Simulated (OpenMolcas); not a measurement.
# Excited-state calculation, with input and output: GaH2O2 (part 1 of 2)

System: GaH2O2, multiplicity 2, SMILES [OH][Ga][OH].
Method: CASPT2/ANO-R1, sfX2C (OpenMolcas 26.06).

Some settings of this run were made unusual or wrong on purpose. The geometry comes from this level: PBE0-D4/def2-TZVP.

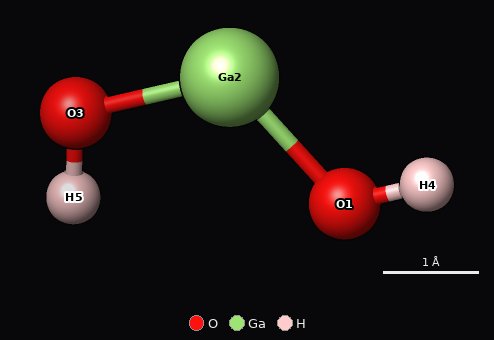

Figure 1. The input geometry (ball-and-stick view, seen at a tilt; atoms are numbered from 1 in the order of the input). Sticks mark near contacts. Bond lengths as drawn: Ga–O 1.79 to 1.80 Å and H–O 0.96 Å.

What the run reported:

- outcome: converged
- total energy: −2093.592978 hartree
- CASSCF energy: −2093.323464 hartree
- basis functions: 77
- hardware: 1 thread of AMD EPYC (Zen 3), 176 GiB of memory available, shared host
- wall time: 9.9 s
- peak memory: 0.15 GiB

Diagnosis:

Some settings of this run were drawn to be unusual or wrong (shift set to 5.0 (from default)). It converged; results that depend on the unusual settings are not reference values.

Input:
```
* GaH2O2 CASPT2

&GATEWAY
  Coord
  struct.xyz
  Basis
  ANO-R1
  Group
  NoSym
  RICD

&SEWARD

&RASSCF
  FileOrb
  $CurrDir/step2.RasOrb
  Spin
  2
  Nactel
  5 0 0
  Inactive
  22
  Ras2
  4
  CIRoot
  2 2 1
  OrbListing
  Nothing

&CASPT2
  Multistate
  all
  Shift
  5
```

File struct.xyz:
```
5

O     -0.370600     0.021600    -1.274400
Ga    -0.311700    -0.753800     0.353600
O      0.618200     0.154900     1.591100
H     -0.867400    -0.464600    -1.936500
H      0.981500     0.968200     1.224700
```

Launched with:
```bash
export MOLCAS_MEM=1860
pymolcas step13.inp > step13.log
```

What the program printed:
```
--- Start Module: gateway ---

                                              &GATEWAY

                       available to each process: 1.9 GB of memory, 1 thread

++    Symmetry information:
      ---------------------

                    Character Table for C1

                             E
                    a        1  x, y, xy, Rz, z, xz, Ry, yz, Rx, I
--

++    Basis set information:
      ----------------------

      Basis set label: O.ANO-R...3S2P1D.

      Electronic valence basis set:
      ------------------
      Associated Effective Charge   8.000000 au
      Associated Actual Charge      8.000000 au
      Nuclear Model: Finite nucleus - Gaussian distribution
        Gaussian exponent, Xi/bohr**(-2):  5.86314E+08

      Shell  nPrim  nBasis  Cartesian Spherical Contaminant
         s      13       3        X
         p       8       2        X
         d       4       1                 X

      Basis set label: GA.ANO-R...5S4P3D1F.

      Electronic valence basis set:
      ------------------
      Associated Effective Charge  31.000000 au
      Associated Actual Charge     31.000000 au
      Nuclear Model: Finite nucleus - Gaussian distribution
        Gaussian exponent, Xi/bohr**(-2):  2.62670E+08

      Shell  nPrim  nBasis  Cartesian Spherical Contaminant
         s      20       5        X
         p      15       4        X
         d       9       3                 X
         f       6       1                 X

      Basis set label: O.ANO-R...3S2P1D.

      Electronic valence basis set:
      ------------------
      Associated Effective Charge   8.000000 au
      Associated Actual Charge      8.000000 au
      Nuclear Model: Finite nucleus - Gaussian distribution
        Gaussian exponent, Xi/bohr**(-2):  5.86314E+08

      Shell  nPrim  nBasis  Cartesian Spherical Contaminant
         s      13       3        X
         p       8       2        X
         d       4       1                 X

      Basis set label: H.ANO-R...2S1P.

      Electronic valence basis set:
      ------------------
      Associated Effective Charge   1.000000 au
      Associated Actual Charge      1.000000 au
      Nuclear Model: Finite nucleus - Gaussian distribution
        Gaussian exponent, Xi/bohr**(-2):  2.12482E+09

      Shell  nPrim  nBasis  Cartesian Spherical Contaminant
         s       7       2        X
         p       4       1        X
--

++    Molecular structure info:
      -------------------------

                    ************************************************
                    **** Cartesian Coordinates / bohr, angstrom ****
                    ************************************************

     Center  Label                x              y              z                     x              y              z
        1      O1              -0.700333       0.040818      -2.408267             -0.370600       0.021600      -1.274400
        2      GA2             -0.589028      -1.424476       0.668207             -0.311700      -0.753800       0.353600
        3      O3               1.168229       0.292719       3.006743              0.618200       0.154900       1.591100
        4      H4              -1.639148      -0.877967      -3.659455             -0.867400      -0.464600      -1.936500
        5      H5               1.854766       1.829633       2.314348              0.981500       0.968200       1.224700

                    ***************************************
                    *    InterNuclear Distances / bohr    *
                    ***************************************

               1 O1            2 GA2           3 O3            4 H4            5 H5
    1 O1       0.000000
    2 GA2      3.409423        0.000000
    3 O3       5.733874        3.391969        0.000000
    4 H4       1.814115        4.486656        7.327350        0.000000
    5 H5       5.659636        4.389889        1.820124        7.431342        0.000000

                    *******************************************
                    *    InterNuclear Distances / angstrom    *
                    *******************************************

               1 O1            2 GA2           3 O3            4 H4            5 H5
    1 O1       0.000000
    2 GA2      1.804189        0.000000
    3 O3       3.034235        1.794953        0.000000
    4 H4       0.959988        2.374236        3.877467        0.000000
    5 H5       2.994950        2.323029        0.963168        3.932497        0.000000
--

            Nuclear Potential Energy            182.43129207 au

--- Stop Module: gateway /rc=_RC_ALL_IS_WELL_ ---
--- Module gateway spent 2 seconds ---

--- Start Module: seward ---

                                              &SEWARD

                       available to each process: 1.9 GB of memory, 1 thread

               SEWARD will generate:
                  Multipole Moment integrals up to order  2
                  Kinetic Energy integrals
                  Nuclear Attraction integrals (finite nuclei - Gaussian type)
                  One-Electron Hamiltonian integrals
                  Velocity integrals
                  Relativistic X2C integrals
                  Orbital angular momentum around ( -0.3196  -0.8927   0.5273 )
                  Velocity quadrupole around ( -0.3196  -0.8927   0.5273 )
                  Atomic mean-field integrals
                  RI decomposed two-electron repulsion integrals stored Cholesky style
                   - acCD auxiliary basis
                   - CD Threshold:   1.00E-04

                   Integrals are discarded if absolute value <: 1.00E-14
                   Integral cutoff threshold is set to       <: 1.00E-16

            Nuclear Potential Energy            182.43129207 au

      Basis set specifications :
      Symmetry species         a
      Basis functions           77

--- Stop Module: seward /rc=_RC_ALL_IS_WELL_ ---
--- Module seward spent 2 seconds ---

--- Start Module: rasscf ---

                                              &RASSCF

                       available to each process: 1.9 GB of memory, 1 thread

      Header of the ONEINT file:
      --------------------------

      OrdInt status: non-squared

      Cartesian coordinates in angstrom:
      -----------------------------------------------------
      No.  Label        X            Y            Z
      -----------------------------------------------------
       1   O1        -0.37060000   0.02160000  -1.27440000
       2   GA2       -0.31170000  -0.75380000   0.35360000
       3   O3         0.61820000   0.15490000   1.59110000
       4   H4        -0.86740000  -0.46460000  -1.93650000
       5   H5         0.98150000   0.96820000   1.22470000
      -----------------------------------------------------
      Nuclear repulsion energy =  182.43129207

++    Wave function specifications:
      -----------------------------

      Number of closed shell electrons          44
      Number of electrons in active shells       5
      Max number of holes in RAS1 space          0
      Max nr of electrons in RAS3 space          0
      Number of inactive orbitals               22
      Number of active orbitals                  4
      Number of secondary orbitals              51
      Spin quantum number                      0.5
      State symmetry                             1
--

++    Orbital specifications:
      -----------------------

      Symmetry species                           1
                                                 a
      Frozen orbitals                            0
      Inactive orbitals                         22
      Active orbitals                            4
      RAS1 orbitals                              0
      RAS2 orbitals                              4
      RAS3 orbitals                              0
      Secondary orbitals                        51
      Deleted orbitals                           0
      Number of basis functions                 77
--

++    CI expansion specifications:
      ----------------------------

      Number of CSFs                            20
      Number of determinants                    24
      Number of root(s) required                 2
      Root chosen for geometry opt.              2
      CI roots used                              1     2
      weights                                0.500 0.500
      highest root included in the CI            2
      max. size of the explicit Hamiltonian     20
--

++    Optimization specifications:
      ----------------------------

      RASSCF algorithm: LK RI/DF
      Maximum number of macro iterations       200
      Maximum number of SX iterations          100
      Threshold for RASSCF energy            1.000E-08
      Threshold for max MO rotation          1.000E-01
      Threshold for max BLB element          1.000E-04
      Level shift parameter                  5.000E-01
      Make Quasi-Newton update
--

      The MO-coefficients are taken from the file:
      step2.RasOrb
      Title: RASSCF average (pseudo-natural) orbitals

      Total molecular charge    0.00

      ************************************************************************************************************************
      *                                            Wave function control section                                             *
      ************************************************************************************************************************

                                         RASSCF iterations: Energy and convergence statistics
                                         ----------------------------------------------------

          iter iter root      energy       change     param      element    value   shift minimum  type update hh:mm:ss
 Nr of preliminary CI iterations:   1
      Total energies have been shifted. Add                -2000.00 au
        1   1    4    0   -93.25433223    0.00E+00  -3.55E-05   25  37 1  5.75E-06   0.38   0.00    SX    NO    0:00:00
        2   1    4    0   -93.25433223   -8.44E-10   1.98E-05   25  29 1  3.57E-06   0.38   0.00    SX    NO    0:00:00
        3   1    4    0   -93.25433223   -2.91E-10   1.64E-05   25  29 1  2.55E-06   0.38   0.00    SX    NO    0:00:00
        4   1    4    0   -93.25433223   -1.49E-10   1.49E-05   25  29 1  1.86E-06   0.38   0.00    SX    NO    0:00:00
      Convergence after  4 iterations
        5   1    4    0   -93.25433223   -1.08E-10   1.49E-05   25  29 1  1.40E-06   0.38   0.00    SX    NO    0:00:00

      ************************************************************************************************************************
                                                      Wave function printout:
                       occupation of active orbitals, and spin coupling of open shells (u,d: Spin up or down)
      ************************************************************************************************************************

      Note: transformation to natural orbitals
      has been made, which may change the order of the CSFs.

      printout of CI-coefficients larger than  0.05 for root  1
      energy=   -2093.323464
      conf/sym  1111     Coeff  Weight
             1  22u0  -0.98135 0.96306
             2  220u  -0.12242 0.01499
             5  2uud   0.10923 0.01193
            11  202u   0.06543 0.00428
            12  20u2  -0.06925 0.00480

      printout of CI-coefficients larger than  0.05 for root  2
      energy=   -2093.185200
      conf/sym  1111     Coeff  Weight
             7  u220   0.99007 0.98023
             8  u2du  -0.06383 0.00407
             9  u2ud  -0.06430 0.00413
            10  u202  -0.05964 0.00356
            13  ud2u  -0.05116 0.00262
            17  uu2d  -0.06297 0.00397

      Natural orbitals and occupation numbers for root  1
      sym 1:   1.999620   1.975322   1.002337   0.022721

      Natural orbitals and occupation numbers for root  2
      sym 1:   1.000000   1.997555   1.990191   0.012254

      ************************************************************************************************************************
      *                                                    Final results                                                     *
      ************************************************************************************************************************

++    Final optimization conditions:
      ------------------------------

      Average CI energy                           -2093.25433223
      RASSCF energy for state  2                  -2093.18520002
      Super-CI energy                                -0.00000000
      RASSCF energy change                           -0.00000000
      Max change in MO coefficients              -1.213E-05
      Max non-diagonal density matrix element     1.490E-05
      Maximum BLB matrix element                  1.397E-06
      (orbital pair  25,  29 in symmetry   1)
      Norm of electronic gradient            1.775E-01
--

      Final state energy(ies):
      ------------------------

::    RASSCF root number  1 Total energy:  -2093.32346444
::    RASSCF root number  2 Total energy:  -2093.18520002
      Von Neumann Entropy (Root   1) =  0.59083

      Mulliken population analysis for root number:  1
      -----------------------------------------------

++    Molecular charges:
      ------------------

      Mulliken charges per centre
      ---------------------------

                O1      GA2     O3      H4      H5
      Total    8.6689 30.1670  8.6438  0.7068  0.8135

      N-E     -0.6689  0.8330 -0.6438  0.2932  0.1865

      Total electronic charge=   49.000000

      Total            charge=   -0.000000
--

      Expectation values of various properties for root number:  1
      -----------------------------------------------------------

++    Molecular properties:
      ---------------------
```
